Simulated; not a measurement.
Single-point calculation, with input and output: PtAs

- system: PtAs (2 atoms in the cell)
- method: DFT PBE, scalar-relativistic, plane waves, PAW, no spin polarisation

The structure was made by a generator, so it may or may not be a known phase. Figures and captions count atoms from 1; the log counts them from 0 in places.

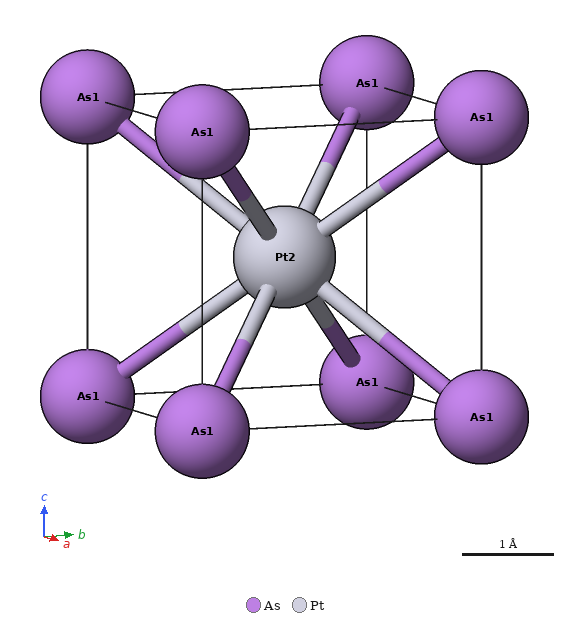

The structure as given in the input (ball-and-stick view of the cell of the calculation, seen slightly off an axis; atoms are numbered from 1 in the order of the input). An atom can appear more than once, as a periodic image. Near neighbours in the periodic cell (some may lie outside the picture): As has 8 Pt at 2.90 Å; Pt has 8 As at 2.90 Å.

## Input file
```yaml
crystal:
  lattice:
    - [3.3502371, 0.0, 0.0]
    - [0.0, 3.3502371, 0.0]
    - [0.0, 0.0, 3.3502371]
  atoms:
    - { symbol: As, position: [0.0, 0.0, 0.0] }
    - { symbol: Pt, position: [0.5, 0.5, 0.5] }
basis:
  ecutwfc: 420
kpoints:
  mp_grid: { grid: [6, 6, 6] }
hamiltonian:
  xc: pbe
scf:
  occupations: { method: gaussian, width: 0.1 }
  lower_state_search: "off"
output:
  forces: true
  stress: true
  eigenvalues: true
```

Run on 1 thread of Arm Neoverse N1, 54 GiB of memory available, shared host.

Run as:
```bash
dft run input.yaml --threads 1 --pin off --max-ram 2560MiB --backend cpu --events-out ev --progress --plain --runs-dir out
```

## Log
```
Engine: dft, aarch64-unknown-linux-gnu
Pseudopotentials: kind: paw
Pseudopotential: As, paw, valence charge 15, recommended cutoff 420 eV (normal), As.paw
Pseudopotential: Pt, paw, valence charge 18, recommended cutoff 420 eV (normal), Pt.paw
Functional definition: PBE
  parameter kappa = 0.804
  parameter beta = 0.06672455060314922
  exchange = pbe_x(kappa = kappa, mu = beta*pi^2/3)
  correlation = pbe_c(beta = beta)
Crystal: 2 atoms, lattice volume = 37.603 Å³
Basis set: ecut = 420 eV, 739 PW (Γ), exchange–correlation on 48×48×48 points (8 copies of the dense FFT grid, shifted against one another)
Bands: 21, of which v1, the nominal top of the filled ones, is band 17 counted from 1 (16 counted from 0)
Symmetry: 48 space group operations
Space group: Pm-3m (ITA 221), of the structure as read, at distance tolerance 3.4e-5 Å
k-points: 20 of 216
Non-local potential: As, projectors of the file, l = 0: 2, l = 1: 2, l = 2: 3, l = 3: 1
Non-local potential: Pt, projectors of the file, l = 0: 3, l = 1: 2, l = 2: 2, l = 3: 1
PAW form: soft (Blöchl's): semilocal exchange-correlation on the pseudo side does not see the compensation charge
PAW one-centre angular grid: As, 590 points (default); XC on 64 Gauss nodes
PAW one-centre angular grid: Pt, 590 points (default); XC on 64 Gauss nodes
Initial density: superposition of atomic densities (neutral atoms: chi_scale 0, normalization atom), corrected by the library's trained network
Initial wavefunctions: pseudopotential atomic-orbital guess
Functional: x = pbe(κ = 0.804, μ = 0.2195149727645171), c = pbe(β = 0.06672455060314922)
SCF iter   1: F=—  HF=-17378.965855 eV  |F-HF|=—  |Δ(HF+E_count)|=         —  Δρ=2.40e-3  dr2=2.94e-3  ethr=1.77e-3  ⟨swp⟩=5.2  Hψ=1726  notcnv=0
preconditioner: auto → Kerker (q_TF=auto, 2.670 Å⁻¹)  [metal: Δε(μ)=0.018 eV  Ē_g=8.924 eV  σ=0.100 eV  W_gap=0.10  n_scr=18 (ndim 8)  ℏωp=23.5 eV  f_vac=0.000  D(μ)=1.63/eV (n_scr^D=18)]
SCF iter   2: F=—  HF=-17378.966664 eV  |F-HF|=—  |Δ(HF+E_count)|=   8.09e-4  Δρ=1.47e-3  dr2=1.21e-3  ethr=8.90e-6  ⟨swp⟩=2.0  Hψ=680  notcnv=0
preconditioner: auto → Resta (q_TF=auto, 2.670 Å⁻¹)  ε∞=7.9  [insulator: Δε(μ)=0.403 eV  Ē_g=8.899 eV  σ=0.100 eV  W_gap=0.51  n_scr=18 (ndim 8)  ℏωp=23.5 eV  f_vac=0.000  D(μ)=1.65/eV (n_scr^D=18)  ε∞_Penn≈7.9]
SCF iter   3: F=—  HF=-17378.966568 eV  |F-HF|=—  |Δ(HF+E_count)|=   9.57e-5  Δρ=2.06e-4  dr2=1.22e-5  ethr=3.67e-6  ⟨swp⟩=1.8  Hψ=464  notcnv=0
SCF iter   4: F=—  HF=-17378.966579 eV  |F-HF|=—  |Δ(HF+E_count)|=   1.05e-5  Δρ=5.23e-5  dr2=7.38e-7  ethr=3.70e-8  ⟨swp⟩=2.4  Hψ=649  notcnv=0
SCF iter   5: F=—  HF=-17378.966579 eV  |F-HF|=—  |Δ(HF+E_count)|=   8.12e-8  Δρ=1.83e-5  dr2=1.04e-7  ethr=2.24e-9  ⟨swp⟩=2.0  Hψ=664  notcnv=0
SCF iter   6: F=-17378.966579 eV  HF=-17378.966579 eV  |F-HF|=3.99e-9  |Δ(HF+E_count)|=   5.37e-8  Δρ=7.53e-6  dr2=1.73e-8  ethr=3.03e-10  ⟨swp⟩=4.8  Hψ=1420  notcnv=0
SCF 1 converged in 6 iterations: F = -17378.966579 eV  dr2 = 1.73e-8
  greatest PAW one-centre occupation: 1.000 electrons in one spin orbital (limit 2), on the Pt atom at site 1 (counted from 0), in its partial waves of l = 0
```

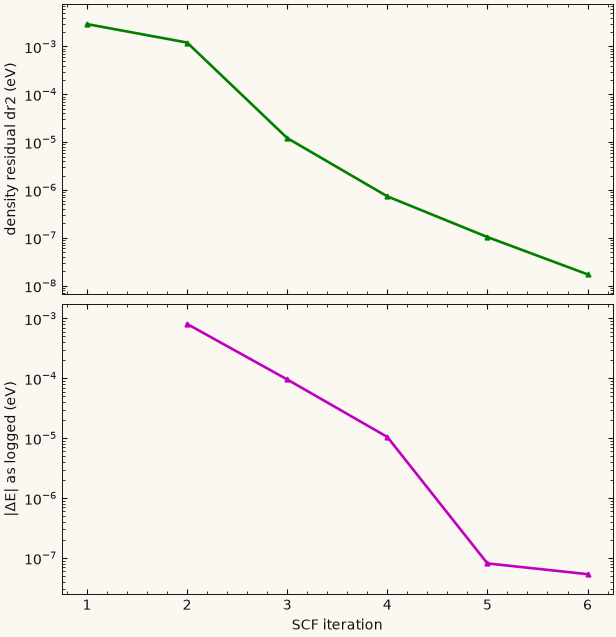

Convergence of the self-consistent field: density residual dr2 and size of the energy change against the SCF iteration. The residual falls at every step.

```
SCF converged after 6 iterations
Free energy (F): -17378.966579 eV
Harris-Foulkes:  -17378.966579 eV  (|F-HF|=3.99e-9)
Internal energy: -17378.958088 eV  (E = F + TS)
E sigma→0 (E₀):  -17378.962334 eV
Entropy (-TS):   -0.008490 eV (-4.245 meV/atom)
Fermi energy:    15.294648 eV
--- Per-component energies (eV) ---
  E_band       = -430.092441
  E_kinetic    = 736.106233
  E_local      = -3217.805621  (includes V_loc(G=0)·N_el)
  E_nonlocal   = -469.379118
  E_hartree    = 1477.951792
  E_xc         = -338.783804
  E_vxc        = -378.998061  (∫ρ·V_xc dr)
  E_paw        = -11288.889791  (= ΣΔE_a)
  E_vpaw       = -55.925547  (= ΣTr[D̂ρ^β])
  E_aug_tail   = 0.000222  (compensation charges beyond the density's cutoff)
  E_ewald      = -4278.158000
  E_smearing   = -0.008490  (= −TS)
  E_closure    = 0.000000  (closes the sum)
  Σ components = -17378.966579   (vs F -17378.966579, Δ=0.00e0)
--- Forces (eV/Å), atoms counted from 1 ---
  atom   1  As    -0.00000000     0.00000000    -0.00000000
  atom   2  Pt     0.00000000    -0.00000000     0.00000000
  max |Σ_I F_I| component: 1.28e-28 eV/Å
--- Stress (GPa, compression-positive) ---
      -13.732978       0.000000       0.000000
        0.000000     -13.732978       0.000000
        0.000000       0.000000     -13.732978
  P = ⅓ Tr σ = -13.7330 GPa (-137.330 kbar)
--- Band table (eV; the first three rows and the last of 20) ---
  k-point 0: bands = ["-82.6635", "-36.8967", "-36.8967", "-36.8967", "-21.1143", "-21.1143", "-21.1037", "-21.1037", "-21.1037", "2.0441", "11.4354", "11.4354", "13.3669", "13.3669", "13.3669", "15.3257", "15.3257", "15.3257", "16.2825", "23.9046", "23.9046"]
  k-point 1: bands = ["-82.6633", "-36.9034", "-36.8962", "-36.8962", "-21.1142", "-21.1118", "-21.1043", "-21.1043", "-21.1037", "2.3657", "11.0574", "11.5214", "12.7909", "12.7909", "13.3926", "13.5592", "16.2166", "16.2166", "18.2453", "23.4457", "25.0395"]
  k-point 2: bands = ["-82.6630", "-36.9168", "-36.8952", "-36.8952", "-21.1140", "-21.1068", "-21.1054", "-21.1054", "-21.1035", "3.2061", "9.1267", "11.7032", "12.1095", "12.1095", "13.4448", "13.7868", "17.7684", "17.7684", "19.6635", "22.5955", "24.0929"]
  k-point 19: bands = ["-82.6618", "-36.9187", "-36.9187", "-36.9187", "-21.1084", "-21.1084", "-21.1084", "-21.0991", "-21.0991", "6.1657", "9.5857", "9.5857", "9.5857", "14.2386", "14.2386", "17.5274", "17.5274", "17.5274", "17.6486", "17.6486", "17.6486"]
```

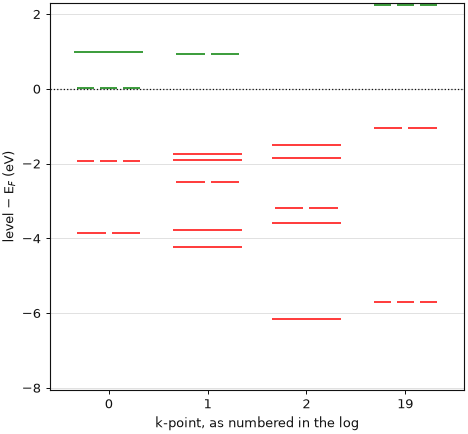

Kohn–Sham levels near the Fermi level (dotted) at the few k-points that the log prints; levels within 0.02 eV of each other stand side by side. The system is metallic on the full mesh.

## Results in brief

```json
{"quantity": "outcome", "value": "converged"}
{"quantity": "space group (tolerance 0.01 Å)", "value": "Pm-3m (221)"}
{"quantity": "electrons treated", "value": "33"}
{"quantity": "free energy", "value": "−17378.9666 eV"}
{"quantity": "Fermi energy", "value": "15.295 eV"}
{"quantity": "gap on the k-point mesh", "value": "none (metallic)"}
{"quantity": "pressure", "value": "−13.73 GPa"}
{"quantity": "largest force (length of the vector)", "value": "under 0.001 eV/Å"}
{"quantity": "wall time", "value": "1.9 s"}
{"quantity": "peak memory", "value": "0.28 GiB"}
```

Spin–orbit coupling is left out, which matters for Pt. The cell is under a tension of 13.7 GPa at this level, so it is not at its equilibrium volume.
